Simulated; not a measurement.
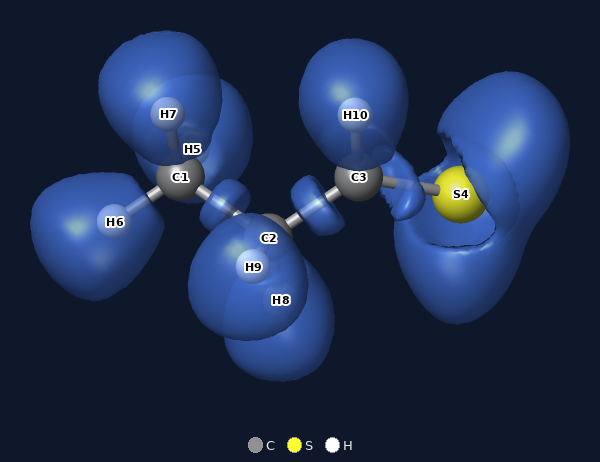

*C3H6S. Isosurface of the ELF at 0.8 (blue), seen across its widest extent. Core shells and regions of very low density are left out.*

Computed with RKS PBE0-D4/6-31G.

```xyz
10

C    -0.5535    1.0480    0.0505
C    -0.2033   -0.4060    0.4137
C     0.9511   -0.9006   -0.3848
S     0.9370   -2.1885   -1.4396
H    -0.8672    1.1194   -0.9954
H    -1.3727    1.4083    0.6799
H     0.3043    1.7138    0.1959
H    -1.0667   -1.0620    0.2689
H     0.0744   -0.4468    1.4792
H     1.8796   -0.3366   -0.2653
```

> Where are the electrons localised?

The ELF exceeds this value in two regions between bonded C–C atoms (shared pairs), one region between bonded C–S atoms (shared pairs), six regions around hydrogen nuclei and one ring or bowl of non-bonding electrons around S.

Values along some short contacts:
C–C (1.49 Å): the ELF peaks at about 0.95 between the atoms, as expected for a covalent bond. C–S (1.66 Å): the ELF peaks at about 0.90 between the atoms; a covalent bond.

Run time: the PBE0-D4/6-31G relaxation behind this (10 atoms in its input) took 19 s on one thread of Arm Neoverse V1, with a peak memory of 0.12 GiB. The host was shared, so the time is rough. The program was a development build.
